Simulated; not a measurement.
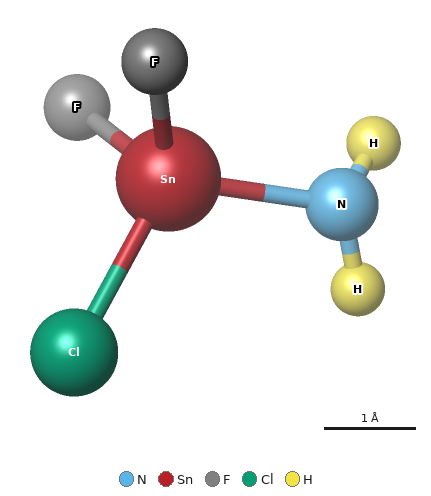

**Figure 1.** The structure as given in the input (ball-and-stick view, seen at a tilt). Sticks mark near contacts. Bond lengths as drawn: Cl–Sn 2.28 Å, F–Sn 1.89 to 1.90 Å, H–N 1.01 Å and N–Sn 1.99 Å.

# Molecular dynamics of SnNH2ClF2

The run: molecular dynamics of SnNH2ClF2. Method and program: RKS r2SCAN, rpa/def2-SVP.

The geometry comes from this level: PBE0-D4/def2-TZVP.

**The input**
```yaml
crystal:
  periodic: [false, false, false]
  atoms:
    - {symbol: N, position_ang: [-0.821276, 0.522331, 0.923759]}
    - {symbol: Sn, position_ang: [0.513841, -0.264504, -0.317040]}
    - {symbol: F, position_ang: [1.872095, -1.139693, 0.667617]}
    - {symbol: F, position_ang: [-0.182369, -1.673407, -1.386619]}
    - {symbol: Cl, position_ang: [1.487853, 1.292884, -1.671931]}
    - {symbol: H, position_ang: [-1.277650, 1.335909, 0.529323]}
    - {symbol: H, position_ang: [-1.531195, -0.141620, 1.209291]}
basis:
  gaussian: {orbitals: def2-SVP}
hamiltonian: {xc: {name: r2SCAN}}
correlation: {method: rpa}
md: {timestep: 0.5 fs, n_steps: 30, ensemble: nvt_nose_hoover, temperature: 700, initial_velocities: maxwell_boltzmann, seed: 617}
```

Run on 4 threads of Arm Neoverse V2, 23 GiB of memory available, shared host.

Command:
```bash
dft run in.yaml --threads 4 --pin off --events-out ev --progress --plain --max-ram 10444MiB
```

**Log**
```
Error: forces are implemented only for Hartree–Fock and Kohn–Sham states of molecules, for MP2, coupled cluster and FCI on these and for active spaces without a correction or with SC-NEVPT2: ask for no forces
```

**Outcome**

- outcome: refused by the program

**Diagnosis**

The program refused the input: “forces are implemented only for Hartree–Fock and Kohn–Sham states of molecules, for MP2, coupled cluster and FCI on these and for active spaces without a correction or with SC-NEVPT2: ask for no forces”

Timing: the run behind this (7 atoms in its input) lasted 0.05 s of wall time on 4 threads of Arm Neoverse V2. The machine was shared with other jobs. The program was a development build.
